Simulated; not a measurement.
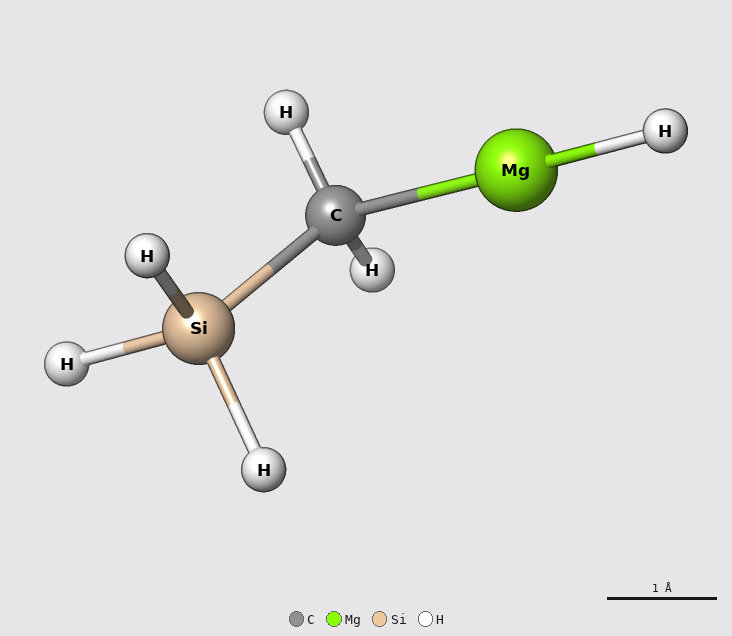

Count the atoms of each element.

Answer. CH₆MgSi, 9 atoms: 1 carbon, 6 hydrogen, 1 magnesium and 1 silicon.

How many sets of symmetry-equivalent atoms are there?

Answer. 7: 1 C, 1 Mg, 1 Si, 1 H, 2 H, 1 H, 2 H.

The parts below concern this one geometry. Atoms keep their numbers from picture to picture. The computed structure is the end point of a PBE0-D4/def2-TZVP optimisation. No frequency run is at hand to confirm it as a minimum.

**Electronic properties**

No frequency run is at hand to confirm it as a minimum. Level of theory: RKS PBE0-D4/def2-TZVPP.

Estimate the HOMO energy (Kohn–Sham orbital).

Answer. −7.00 eV.

What is the LUMO energy (Kohn–Sham orbital)?

Answer. −0.58 eV.

Estimate the dispersion correction.

Answer. −13.1 kJ/mol.

**Dipole moment**

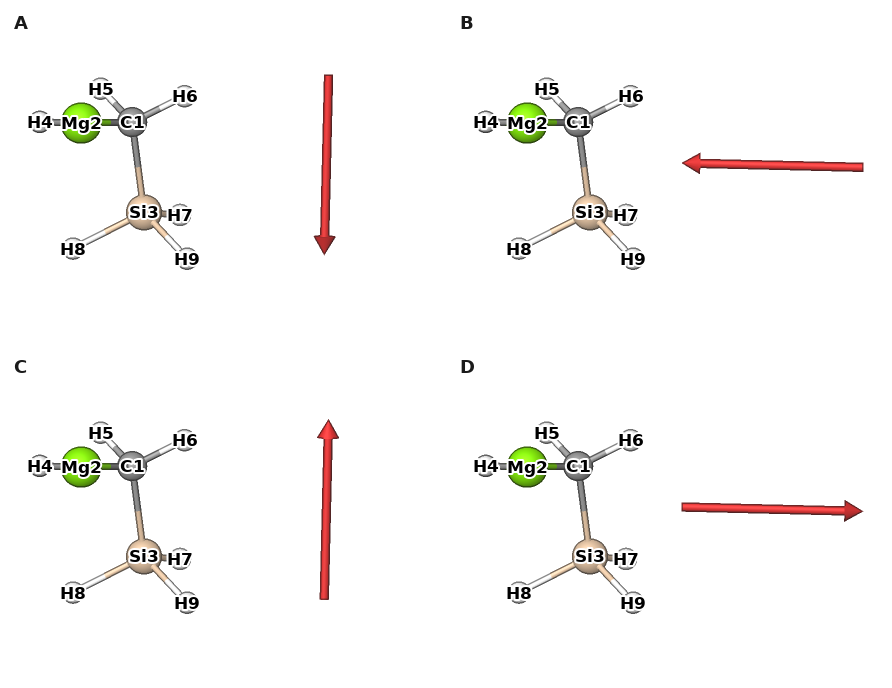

The same molecule four times, each with an arrow. No frequency run is at hand to confirm it as a minimum. Level of theory: RKS PBE0-D4/def2-TZVP.

Which arrow points along the dipole moment, from the negative to the positive end?

Answer. C. The dipole moment is 1.36 D; it points from the side of H8, H9 to the side of H4, H5, H6 (the outermost atoms at the two ends).

**Charges**

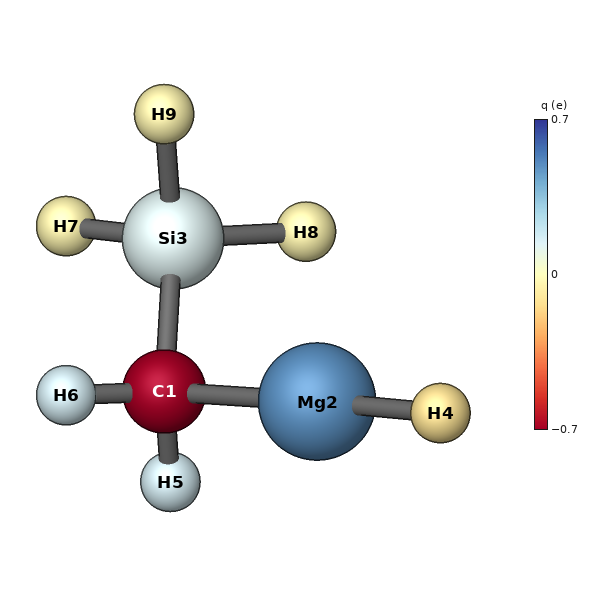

Atoms are coloured by their Mulliken charges. No frequency run is at hand to confirm it as a minimum. Level of theory: RKS PBE0-D4/def2-TZVP.

Which atom carries the highest charge (most positive or least negative)?

Answer. Mg2 (0.48 e).

And the lowest?

Answer. C1 (−0.69 e).

Give the Mulliken charges atom by atom.

| atom | value (e) |
| --- | --- |
| C1 | −0.69 |
| Mg2 | 0.48 |
| Si3 | 0.13 |
| H4 | −0.12 |
| H5 | 0.16 |
| H6 | 0.16 |
| H7 | −0.04 |
| H8 | −0.04 |
| H9 | −0.04 |

Mulliken values depend strongly on the basis set and can even reverse the polarity of a bond.

Wall-clock times with 9 atoms in the input: PBE0-D4/def2-TZVPP, 2.8 s; PBE0-D4/def2-TZVP, 17 s. They ran on 2 threads of Arm Neoverse V1. Launch command: `dft run in.yaml --threads 2 --pin off --events-out ev --progress --plain --max-ram 4352MiB`. Each time covers all that its run computed. The hosts were shared with other jobs. The program was a development build.
